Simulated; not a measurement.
# An F vacancy in perovskite CsCaF3, 39 atoms, charge 0

Aim: the barrier for an atom's jump, from a relaxed start and a climbing-image band; single points by other levels frame it (PBEsol and HSE06).

All numbers are computed with an electronic-structure code (PAW, plane waves).

## Step 1: The system as built

39 atoms (8 Cs, 8 Ca, 23 F); a = 8.989 Å, b = 8.989 Å, c = 8.989 Å, α = 90.00°, β = 90.00°, γ = 90.00°. All atoms were shaken off their sites by about 0.02 Å along each axis. Defect site 1: (0.250, 0.250, 0.500). Starting moments add up to 1 μB.

The runs, in order: (2) PBEsol relaxation at the single k point (¼, ¼, ¼), on 1 × NVIDIA GB200 with 8 threads of Arm Neoverse-V2; (3) HSE06 single point at the single k point (¼, ¼, ¼), on 1 × NVIDIA GB200 with 8 threads of Arm Neoverse-V2; (4) PBEsol band at the single k point (¼, ¼, ¼), on 1 × NVIDIA GB200 with 8 threads of Arm Neoverse-V2; (5) HSE06 single point at the single k point (¼, ¼, ¼), on 1 × NVIDIA GB200 with 8 threads of Arm Neoverse-V2.

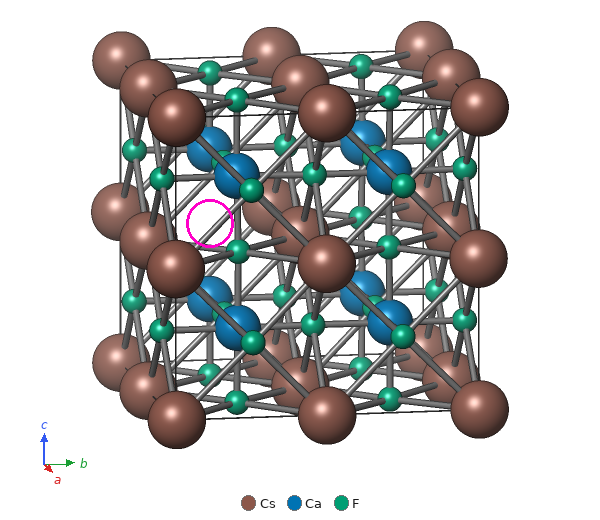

Start, viewed slightly off an axis; caesium brown, calcium blue, fluorine teal. Rings mark the defect. Atoms on faces are repeated.

## Step 2: Relaxing the atoms with PBEsol

in.yaml reads:

```yaml
crystal:
  lattice:
    - [8.988828, 0.000000, 0.000000]
    - [0.000000, 8.988828, 0.000000]
    - [0.000000, 0.000000, 8.988828]
  atoms:
    - { symbol: Cs, position: [0.997925, 0.003648, 0.000153] }
    - { symbol: Cs, position: [0.996720, 0.000113, 0.499229] }
    - { symbol: Cs, position: [0.996895, 0.500089, 0.997697] }
    - { symbol: Cs, position: [0.997167, 0.498700, 0.499565] }
    - { symbol: Cs, position: [0.496390, 0.001585, 0.002127] }
    - { symbol: Cs, position: [0.499895, 0.001176, 0.499229] }
    - { symbol: Cs, position: [0.498429, 0.503015, 0.999628] }
    - { symbol: Cs, position: [0.494001, 0.503910, 0.499475] }
    - { symbol: Ca, position: [0.249073, 0.249004, 0.250175], spin: 0.5 }
    - { symbol: Ca, position: [0.249844, 0.247665, 0.746268], spin: 0.5 }
    - { symbol: Ca, position: [0.250602, 0.752747, 0.252404] }
    - { symbol: Ca, position: [0.252588, 0.754099, 0.750390] }
    - { symbol: Ca, position: [0.750522, 0.249818, 0.249644] }
    - { symbol: Ca, position: [0.746470, 0.247171, 0.752005] }
    - { symbol: Ca, position: [0.751088, 0.752313, 0.250291] }
    - { symbol: Ca, position: [0.747980, 0.749832, 0.747778] }
    - { symbol: F, position: [0.248159, 0.250369, 0.997558] }
    - { symbol: F, position: [0.250398, 0.749542, 0.002130] }
    - { symbol: F, position: [0.252746, 0.748169, 0.501312] }
    - { symbol: F, position: [0.747747, 0.247634, 0.003002] }
    - { symbol: F, position: [0.750426, 0.251859, 0.502317] }
    - { symbol: F, position: [0.751050, 0.752789, 0.996471] }
    - { symbol: F, position: [0.750996, 0.749337, 0.499778] }
    - { symbol: F, position: [0.999982, 0.254840, 0.247408] }
    - { symbol: F, position: [0.997850, 0.250425, 0.751290] }
    - { symbol: F, position: [0.997655, 0.750275, 0.250190] }
    - { symbol: F, position: [0.996628, 0.752098, 0.748856] }
    - { symbol: F, position: [0.497083, 0.251769, 0.247865] }
    - { symbol: F, position: [0.499342, 0.249147, 0.749430] }
    - { symbol: F, position: [0.496872, 0.748821, 0.251459] }
    - { symbol: F, position: [0.500353, 0.747694, 0.749135] }
    - { symbol: F, position: [0.251414, 0.999397, 0.251047] }
    - { symbol: F, position: [0.247526, 0.001157, 0.750001] }
    - { symbol: F, position: [0.252396, 0.496626, 0.250406] }
    - { symbol: F, position: [0.250309, 0.500249, 0.748334] }
    - { symbol: F, position: [0.751138, 0.998685, 0.248827] }
    - { symbol: F, position: [0.752684, 0.999001, 0.750975] }
    - { symbol: F, position: [0.748952, 0.498053, 0.250780] }
    - { symbol: F, position: [0.753271, 0.502373, 0.748432] }
  symmetry: { detect: false }
kpoints:
  mp_grid: { grid: [1, 1, 1], shift: [0.25, 0.25, 0.25] }
hamiltonian:
  xc: pbesol
magnetization:
  spin_polarized: true
scf:
  occupations: { method: fermi_dirac, width: 0.01 }
relax:
  f_tol: 0.03
  max_steps: 80
  escape_saddle: false
  adjacent_minimum: "off"
output:
  forces: true
  eigenvalues: true
  populations: true
```

Command:

```console
$ dft run in.yaml --threads 8 --pin off --max-ram 118750MiB --runs-dir r --events-out ev --progress --plain --backend cuda --devices 0, --max-vram 170GiB
```

Only the run's report was kept, not its log:

```
                           item            value
                    plane waves            14147
                       k points                1
                          bands              196
                      electrons              313
SCF iterations of the last step                3
               free energy (eV)      -77514.8970
        E at zero smearing (eV)      -77514.8970
              Fermi energy (eV)            8.815
             magnetisation (μB)            1.000
           largest force (eV/Å)  0.022 on atom 8
```

Run time: 2.8 s. Hardware: 1 × NVIDIA GB200 with 8 threads of Arm Neoverse-V2, shared host; peak host memory 1.7 GiB.

Step by step:

| accepted step | energy change (eV) | largest force component (eV/Å) | SCF cycles |
| --- | --- | --- | --- |
| 1 | 0.000 | 0.363 | 11 |
| 2 | -0.038 | 0.256 | 7 |
| 3 | -0.108 | 0.018 | 7 |
| 4 | -0.108 | 0.018 | 3 |

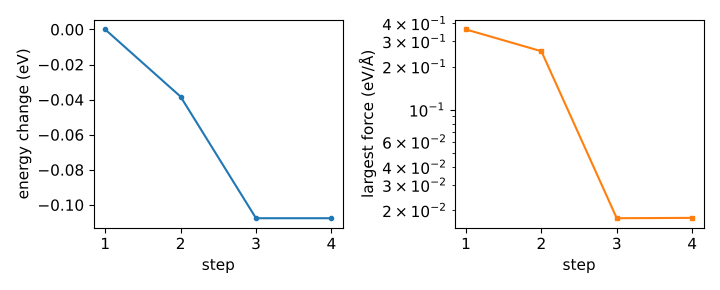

Energy and largest force component along the relaxation.

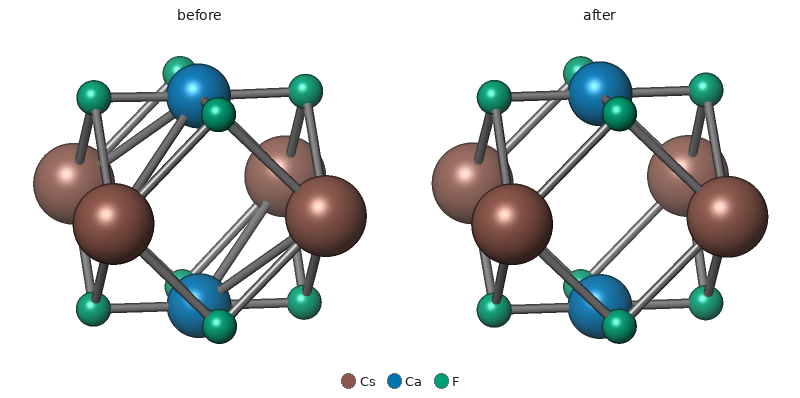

The atoms within about 4 Å of the defect, before and after.

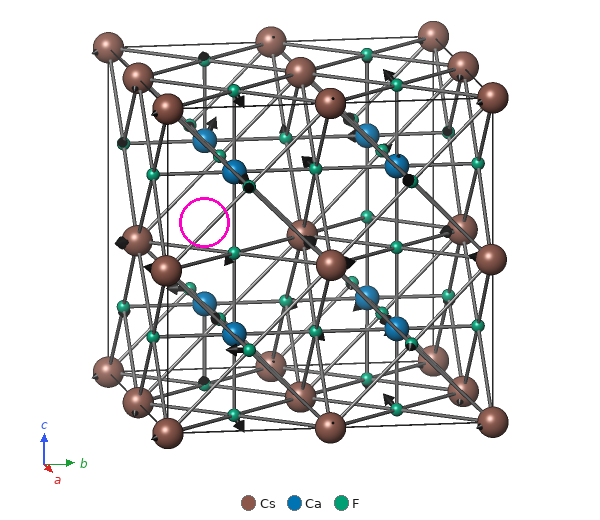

The relaxed cell; black arrows show the larger shifts of the atoms, drawn 15 times longer.

The shell about the vacant site (Å):

```csv
atom,before (Å),after (Å),own shift (Å)
Ca10,2.214,2.259,0.053
Ca9,2.246,2.263,0.021
F28,3.173,3.178,0.023
F29,3.170,3.179,0.021
F33,3.171,3.180,0.017
F32,3.175,3.185,0.034
F34,3.154,3.186,0.041
F35,3.169,3.188,0.029
```

At the single k point (¼, ¼, ¼) the filled levels end at 8.181 eV and the empty ones begin at 9.448 eV, a spacing of 1.27 eV.

Where the spin sits (Löwdin, μB): Ca10 +0.15, Ca9 +0.15, Cs4 +0.07, Cs6 +0.07, Cs8 +0.06, Cs2 +0.06.

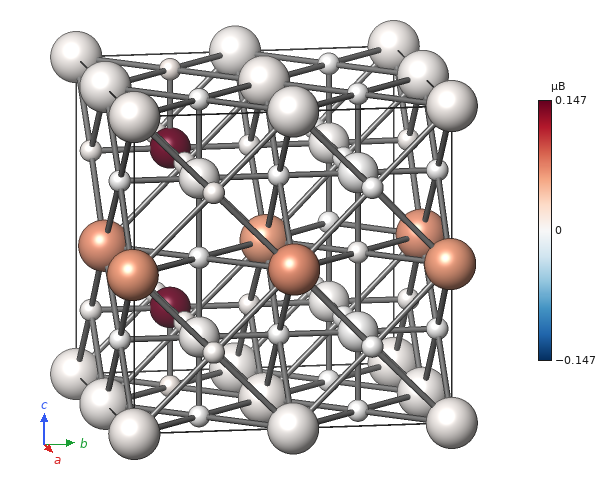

The cell with each atom coloured by its Löwdin moment.

## Step 3: HSE06 on the final geometry

in.yaml reads:

```yaml
crystal:
  lattice:
    - [8.988828, 0.000000, 0.000000]
    - [0.000000, 8.988828, 0.000000]
    - [0.000000, 0.000000, 8.988828]
  atoms:
    - { symbol: Cs, position: [0.999256, 0.000325, 0.999515] }
    - { symbol: Cs, position: [0.994926, 0.996053, 0.500187] }
    - { symbol: Cs, position: [0.999615, 0.500603, 0.999618] }
    - { symbol: Cs, position: [0.994865, 0.504643, 0.499926] }
    - { symbol: Cs, position: [0.499280, 0.000585, 0.000020] }
    - { symbol: Cs, position: [0.503524, 0.996283, 0.499729] }
    - { symbol: Cs, position: [0.498991, 0.500370, 0.999977] }
    - { symbol: Cs, position: [0.503616, 0.504600, 0.499673] }
    - { symbol: Ca, position: [0.249047, 0.250333, 0.248243], spin: 0.5 }
    - { symbol: Ca, position: [0.249332, 0.250583, 0.751352], spin: 0.5 }
    - { symbol: Ca, position: [0.249284, 0.750443, 0.249671] }
    - { symbol: Ca, position: [0.249303, 0.750528, 0.749940] }
    - { symbol: Ca, position: [0.749247, 0.250380, 0.249646] }
    - { symbol: Ca, position: [0.749193, 0.250478, 0.749997] }
    - { symbol: Ca, position: [0.749258, 0.750363, 0.248850] }
    - { symbol: Ca, position: [0.749018, 0.750482, 0.750710] }
    - { symbol: F, position: [0.249322, 0.250192, 0.999862] }
    - { symbol: F, position: [0.249372, 0.750193, 0.999779] }
    - { symbol: F, position: [0.249471, 0.750319, 0.499801] }
    - { symbol: F, position: [0.748943, 0.249914, 0.999805] }
    - { symbol: F, position: [0.749614, 0.250322, 0.499802] }
    - { symbol: F, position: [0.749082, 0.750692, 0.999811] }
    - { symbol: F, position: [0.748958, 0.750273, 0.499778] }
    - { symbol: F, position: [0.999516, 0.250419, 0.247800] }
    - { symbol: F, position: [0.999595, 0.250423, 0.751445] }
    - { symbol: F, position: [0.999159, 0.750037, 0.249261] }
    - { symbol: F, position: [0.999093, 0.750431, 0.750285] }
    - { symbol: F, position: [0.498785, 0.250046, 0.248756] }
    - { symbol: F, position: [0.498893, 0.250554, 0.751249] }
    - { symbol: F, position: [0.499341, 0.750506, 0.249202] }
    - { symbol: F, position: [0.499307, 0.750486, 0.750508] }
    - { symbol: F, position: [0.249143, 0.000679, 0.248257] }
    - { symbol: F, position: [0.249007, 0.000893, 0.751141] }
    - { symbol: F, position: [0.249750, 0.499976, 0.248674] }
    - { symbol: F, position: [0.249384, 0.500190, 0.751375] }
    - { symbol: F, position: [0.749278, 0.000227, 0.249625] }
    - { symbol: F, position: [0.749595, 0.000324, 0.750161] }
    - { symbol: F, position: [0.748778, 0.500470, 0.248968] }
    - { symbol: F, position: [0.749426, 0.500577, 0.750663] }
  symmetry: { detect: false }
kpoints:
  mp_grid: { grid: [1, 1, 1], shift: [0.25, 0.25, 0.25] }
hamiltonian:
  xc: hse06
magnetization:
  spin_polarized: true
scf:
  occupations: { method: fermi_dirac, width: 0.01 }
output:
  forces: true
  eigenvalues: true
  populations: true
  eigenstates: { kpoints: [[0.25, 0.25, 0.25]], e_range: [-6.0, 6.0], localisation: true }
```

Command:

```console
$ dft run in.yaml --threads 8 --pin off --max-ram 118750MiB --runs-dir r --events-out ev --progress --plain --backend cuda --devices 0, --max-vram 170GiB
```

Only the run's report was kept, not its log:

| item | value |
| --- | --- |
| plane waves | 14147 |
| k points | 1 |
| bands | 196 |
| electrons | 313 |
| SCF iterations | 22 |
| outer exchange loops | 2 |
| free energy (eV) | -78603.7208 |
| E at zero smearing (eV) | -78603.7208 |
| Fermi energy (eV) | 8.843 |
| magnetisation (μB) | 1.000 |
| largest force (eV/Å) | 0.090 on atom 9 |

It took 13 s on 1 × NVIDIA GB200 with 8 threads of Arm Neoverse-V2, shared host; peak host memory 2.7 GiB.

Top filled level 7.883 eV, lowest empty level 9.802 eV: 1.92 eV apart at the single k point (¼, ¼, ¼).

Frontier states and how far they spread:

| level (eV) | spin | filling | atoms sharing it | main element | its share | largest atom |
| --- | --- | --- | --- | --- | --- | --- |
| 0.00 | up | 1.00 | 6.3 | Ca | 0.53 | Ca10 (0.26) |
| 1.92 | down | 0.00 | 8.5 | Ca | 0.44 | Ca10 (0.21) |

Forces by HSE06 reach 0.09 eV/Å at most on these atoms (on Ca9).

Where the spin sits (Löwdin, μB): Ca10 +0.15, Ca9 +0.15, Cs4 +0.06, Cs6 +0.06, Cs8 +0.06, Cs2 +0.06.

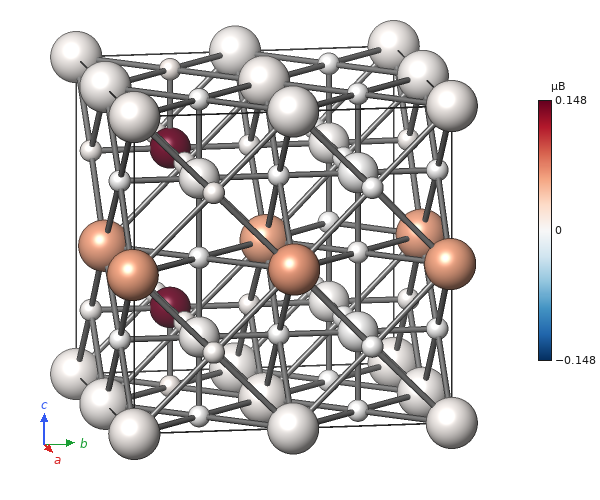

The cell with each atom coloured by its Löwdin moment.

(Continued in part 2 of 2.)
